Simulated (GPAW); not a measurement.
# Ni3 Cu4 Ni3 111: parallel and opposed starts, part 2 of 2

Wanted: the moments of Ni3 Cu4 Ni3 111 and the energy of each order that was tried.

GPAW 26.7.0; PBE; plane waves with GPAW's PAW setups, scalar-relativistic.

So far. Step 2 (Order 1, typed as ferro ++++++): After 51 cycles the largest moment stands at 0.761 μB.

## Step 3: Start 2: antiferro +++---

Another pattern of signs weighs the neighbour shells otherwise.

Contents of order2.py:

```python
import json
import numpy as np
from ase import Atoms
from ase.parallel import paropen, parprint
from gpaw import GPAW

atoms = Atoms(['Ni', 'Ni', 'Ni', 'Cu', 'Cu', 'Cu', 'Cu', 'Ni', 'Ni', 'Ni'],
    cell=[[2.556191, 0.0, 0.0],
         [-1.278096, 2.213726, 0.0],
         [0.0, 0.0, 29.972302]],
    scaled_positions=[[0.0, 0.0, 0.200185],
         [0.333333, 0.666667, 0.264452],
         [0.666667, 0.333333, 0.328719],
         [0.0, 0.0, 0.39564],
         [0.333333, 0.666667, 0.465213],
         [0.666667, 0.333333, 0.534787],
         [0.0, 0.0, 0.60436],
         [0.333333, 0.666667, 0.671281],
         [0.666667, 0.333333, 0.735548],
         [0.0, 0.0, 0.799815]],
    pbc=True,
    magmoms=[0.8, 0.8, 0.8, 0.0, 0.0, 0.0, 0.0, -0.8, -0.8, -0.8])
atoms.calc = GPAW(mode={'name': 'pw', 'ecut': 450},
    xc='PBE',
    kpts={'size': (20, 20, 1), 'gamma': True},
    occupations={'name': 'fermi-dirac', 'width': 0.05},
    convergence={'density': 1e-05, 'energy': 1e-05},
    maxiter=200,
    mixer={'name': 'pulay', 'beta': 0.03, 'nmaxold': 8, 'weight': 100},
    symmetry={'tolerance': 1e-4},
    txt='order2.txt')
e = atoms.get_potential_energy(force_consistent=True)
res = {'free_energy': e, 'energy_sigma0': atoms.get_potential_energy(), 'fermi_energy': atoms.calc.get_fermi_level()}
res['moments'] = atoms.get_magnetic_moments().tolist()
res['total'] = atoms.get_magnetic_moment()
parprint('site moments (muB):', np.round(res['moments'], 3))
parprint(f"total moment: {res['total']:.3f} muB")
parprint(f'free energy: {e:.6f} eV')
atoms.calc.write('order2.gpw')
with paropen('results.json', 'w') as f:
    json.dump(res, f)
```

Run with:

```sh
OMP_NUM_THREADS=1 mpirun -n 4 gpaw python order2.py > order2.log
```

Numbers of over 12 decimals in the logs are rounded to 6 here.

Log:

```text
site moments (muB): [ 0.755  0.724  0.505 -0.002 -0.003  0.003  0.002 -0.505 -0.724 -0.755]
total moment: 0.000 muB
free energy: -56.597023 eV

--- order2.txt ---
Input parameters:
  mode=PW(ecut=450),
  convergence={'density': 1e-05, 'energy': 1e-05},
  kpts=MonkhorstPack(size=(20, 20, 1), gamma=True),
  maxiter=200,
  mixer=Pulay(name='pulay', nmaxold=8, beta=0.03, weight=100, sigma=0.015, g_ss=None),
  occupations=Occupations(name='fermi-dirac', width=0.05),
  symmetry=Symmetry(tolerance=0.0001),
  xc=XC(name='PBE')

Diagonalizing LCAO Hamiltonian
Converting LCAO to pw mode

       Ni

           Ni

        Ni

       Cu

           Cu

        Cu

       Cu

           Ni

        Ni

       Ni

Atoms  # Å, Bohr magnetons
|   | symbol |         x |        y |         z |    initial magnetic moments |
|---|--------|-----------|----------|-----------|-----------------------------|
| 0 |     Ni |  0.000000 | 0.000000 |  6.000005 | ( 0.0000,  0.0000,  0.8000) |
| 1 |     Ni | -0.000002 | 1.475818 |  7.926235 | ( 0.0000,  0.0000,  0.8000) |
| 2 |     Ni |  1.278097 | 0.737908 |  9.852465 | ( 0.0000,  0.0000,  0.8000) |
| 3 |     Cu |  0.000000 | 0.000000 | 11.858242 | ( 0.0000,  0.0000,  0.0000) |
| 4 |     Cu | -0.000002 | 1.475818 | 13.943505 | ( 0.0000,  0.0000,  0.0000) |
| 5 |     Cu |  1.278097 | 0.737908 | 16.028797 | ( 0.0000,  0.0000,  0.0000) |
| 6 |     Cu |  0.000000 | 0.000000 | 18.114060 | ( 0.0000,  0.0000,  0.0000) |
| 7 |     Ni | -0.000002 | 1.475818 | 20.119837 | ( 0.0000,  0.0000, -0.8000) |
| 8 |     Ni |  1.278097 | 0.737908 | 22.046067 | ( 0.0000,  0.0000, -0.8000) |
| 9 |     Ni |  0.000000 | 0.000000 | 23.972297 | ( 0.0000,  0.0000, -0.8000) |

Unit cell  # Å
| periodic |         x |        y |         z |   lengths |     angles |
|----------|-----------|----------|-----------|-----------|------------|
|      yes |  2.556191 | 0.000000 |  0.000000 |  2.556191 |  90.000000 |
|      yes | -1.278096 | 2.213726 |  0.000000 |  2.556191 |  90.000000 |
|      yes |  0.000000 | 0.000000 | 29.972302 | 29.972302 | 120.000014 |

Number of symmetries: 6

BZ-sampling:
  Number of BZ points: 400
  Number of IBZ points: 44

  Monkhorst-Pack size: [20, 20, 1]
  Monkhorst-Pack shift: [0.025, 0.025, 0.0]

Plane wave coefficients: 3781
Cutoff: 450.000000 eV

Spin-components: 2 (collinear spins)
Bands:           88
Projectors:      60
Spin-degeneracy: 1
Datatype:        complex128

Parallelization:
  kpt:    4
  domain: 1
  band:   1

Density:
  Valence electrons: 140.0
  Components: 2
  Grid points: [ 14  14 147]
  Charge: 0.0  # |e|

Potential:
  Grid points: [ 14  14 147]

[... setups left out ...]
Reference energy: -428293.798048  # eV

eigensolver:
  PPCG
  Converge bands: occupied
  niter=2

density mixing:
  Pulay-Mixer
  Linear mixing parameters: 0.03
  Old densities: 8
  Fourier metric: weight=100, sigma=0.015

occupation numbers:
  Fermi-Dirac:
    width: 0.0500  # eV

poisson solver:
  ecut: 3600.000000  # eV

xc functional:
  name: PBE with 2 nearest neighbor stencil

convergence criteria:
- Maximum integral of absolute [dens]ity change: 1e-05 electrons / valence electron
- Maximum [total energy] change in last 3 cyles: 1e-05 eV / valence electron
- Maximum integral of absolute [eigenst]ate change: 4e-08 eV^2 / valence electron
maximum number of iterations: 200

SCF iterations
|iter     |      energy | eigst |  dens |  magmom |
|---------|-------------|-------|-------|---------|
|iter:   1|       0s |  -85.977842 | +0.60 |       |  +0.0000|
|iter:   2|      13s | -187.652288 | +1.28 | -0.72 |  +0.0000|
|iter:   3|      26s |  -65.448776 | -0.08 | -0.57 |  -0.0000|
|iter:   4|      38s |  -59.324891 | -1.09 | -1.00 |  -0.0000|
|iter:   5|      51s |  -57.868886 | -1.71 | -1.19 |  +0.0000|
|iter:   6|      63s |  -58.037302 | -1.36 | -1.33 |  -0.0000|
|iter:   7|      76s |  -56.964004 | -2.16 | -1.18 |  +0.0000|
|iter:   8|      89s |  -56.953806 | -1.83 | -1.37 |  -0.0000|
|iter:   9|     101s |  -56.570582 | -2.39 | -1.50 |  +0.0000|
|iter:  10|     114s |  -56.391866 | -2.54 | -1.61 |  -0.0001|
[... 51 iterations left out ...]
|iter:  62|     711s |  -56.550027c| -8.36c| -4.65 |  +0.0000|
|iter:  63|     717s |  -56.550023c| -7.88c| -4.70 |  +0.0000|
|iter:  64|     723s |  -56.550021c| -8.30c| -4.80 |  +0.0000|
|iter:  65|     728s |  -56.550021c| -8.45c| -4.83 |  +0.0000|
|iter:  66|     734s |  -56.550021c| -8.61c| -4.84 |  +0.0000|
|iter:  67|     740s |  -56.550021c| -8.53c| -4.87 |  +0.0000|
|iter:  68|     746s |  -56.550021c| -9.22c| -4.85 |  +0.0000|
|iter:  69|     752s |  -56.550021c| -8.28c| -4.86 |  +0.0000|
|iter:  70|     761s |  -56.550018c| -7.56c| -4.90 |  +0.0000|
|iter:  71|     767s |  -56.550017c| -8.21c| -5.14c|  +0.0000|

Converged in 71 steps
Energy contributions relative to reference atoms: (reference = -428293.798048)

Energy contributions:
  Kinetic:         -14.301783
  Coulomb:          13.791803
  Zero:              1.217310
  External:          0.000000
  Xc:              -57.210340
  Entropy:          -0.094012
  Spinorbit:         0.000000
  ----------------------------
  Free energy:     -56.597023
  Extrapolated:    -56.550017

dipole moment: (-10.783880, -18.678232, 0.000003)  # |e|*Ang

Total magnetic moment: (0.000000, 0.000000, 0.000000)

Local magnetic moments
|        x |        y |         z |
|----------|----------|-----------|
| 0.000000 | 0.000000 |  0.755350 |  # Ni   0
| 0.000000 | 0.000000 |  0.724376 |  # Ni   1
| 0.000000 | 0.000000 |  0.504715 |  # Ni   2
| 0.000000 | 0.000000 | -0.001610 |  # Cu   3
| 0.000000 | 0.000000 | -0.002976 |  # Cu   4
| 0.000000 | 0.000000 |  0.002976 |  # Cu   5
| 0.000000 | 0.000000 |  0.001610 |  # Cu   6
| 0.000000 | 0.000000 | -0.504715 |  # Ni   7
| 0.000000 | 0.000000 | -0.724376 |  # Ni   8
| 0.000000 | 0.000000 | -0.755350 |  # Ni   9

Fermi level: 3.894
Eigenvalues  # (at kpt = [-0.000, -0.000, 0.000])
| band index |      eig [eV] | occ [0-1] |      eig [eV] | occ [0-1] |
|------------|---------------|-----------|---------------|-----------|
|          0 |       -60.377 |     1.000 |       -60.377 |     1.000 |
|        ... |               |           |               |           |
|         67 |         2.874 |     1.000 |         2.874 |     1.000 |
|         68 |         2.874 |     1.000 |         2.874 |     1.000 |
|         69 |         3.231 |     1.000 |         3.231 |     1.000 |
|         70 |         3.232 |     1.000 |         3.232 |     1.000 |
|         71 |         3.263 |     1.000 |         3.263 |     1.000 |
|         72 |         3.263 |     1.000 |         3.263 |     1.000 |
|         73 |         3.498 |     1.000 |         3.498 |     1.000 |
|         74 |         3.499 |     1.000 |         3.499 |     1.000 |
|         75 |         4.023 |     0.071 |         4.023 |     0.071 |
|         76 |         4.060 |     0.035 |         4.060 |     0.035 |
|         77 |         4.061 |     0.034 |         4.061 |     0.034 |
|         78 |         4.139 |     0.007 |         4.139 |     0.007 |
|         79 |         8.471 |     0.000 |         8.471 |     0.000 |
|         80 |         8.890 |     0.000 |         8.890 |     0.000 |
|         81 |         9.428 |     0.000 |         9.428 |     0.000 |
|         82 |        10.681 |     0.000 |        10.681 |     0.000 |
|        ... |               |           |               |           |
|         87 |        17.574 |     0.000 |        17.574 |     0.000 |

No gap
No difference between direct/indirect transitions
```

Elapsed: 13 min, on 4 MPI ranks of Arm Neoverse V2, shared host; peak memory 1.4 GiB.

Spin moment in the augmentation sphere by atom:

```
atom  spin moment in the augmentation sphere (μB)
 Ni1                                        0.755
 Ni2                                        0.724
 Ni3                                        0.505
 Cu4                                       -0.002
 Cu5                                       -0.003
 Cu6                                        0.003
 Cu7                                        0.002
 Ni8                                       -0.505
 Ni9                                       -0.724
Ni10                                       -0.755
```

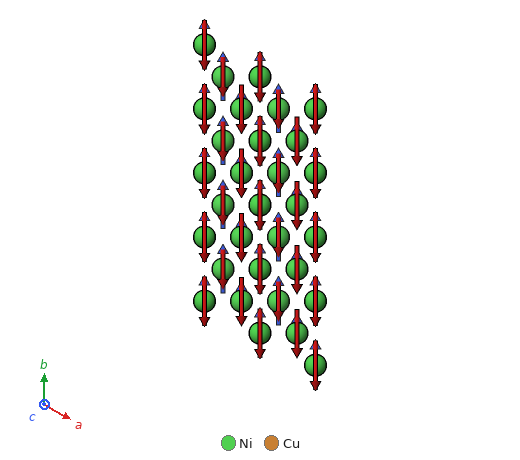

Spin moment in the augmentation sphere as arrows, the longest 0.755 μB. Up and down stand for the sign. Arrows give size and sign along the axis of quantisation, drawn up and down the page. The two directions have two colours. 2×4×1 cells are drawn. Some periodic images of atoms are drawn too.

This step gave:

* magnetization: 0 μB
* final state: antiferromagnetic

It lies 0.732 meV a seeded atom over the first start, and its largest moment is 0.755 μB against 0.761 μB.

## Step 4: Ranking

These are free energies at a smearing of 0.05 eV, so its entropy term is in the differences. They are divided by the number of seeded atoms, so that cells of unlike size compare.

Orders:

```csv
start,final state,typed order kept,energy over the lowest (meV a seeded atom),largest site moment (μB),net moment (μB a primitive cell),mesh matched,CPU time (s)
ferro ++++++,ferromagnetic,yes,0,0.7615,3.809,yes,2534
antiferro +++---,antiferromagnetic,yes,0.7316,0.7553,0,yes,3158
```

## Step 5: What came out

```json
{
 "lowest state found": "ferromagnetic (typed ferro ++++++)",
 "largest site moment": "0.761 μB",
 "next state": "antiferromagnetic, 0.732 meV a seeded atom higher"
}
```

**Reading.** The lowest state found is ferromagnetic, reached from the start ferro ++++++, with moments up to 0.761 μB. The two lowest states lie so close that the mesh, the functional or spin–orbit coupling could swap them. Only 2 starts are shown; other collinear patterns, canted and longer-period orders are not.

[Logs and program files are shortened in this print: banners, set-up blocks, solver, clock and traceback lines can be left out without a mark of their own.]

[Logs are printed without paths, hosts, clocks, repeated set-up lines and the standing remarks that a program may print on its own settings, such as how far it seeks lower states.]

[Hosts, paths, dates, database ids (printed as entryN), source tags and the programs' standing remarks are cut or masked in the printed files.]

[Where a cell is said to come from a database of computed structures, the database is the Materials Project.]
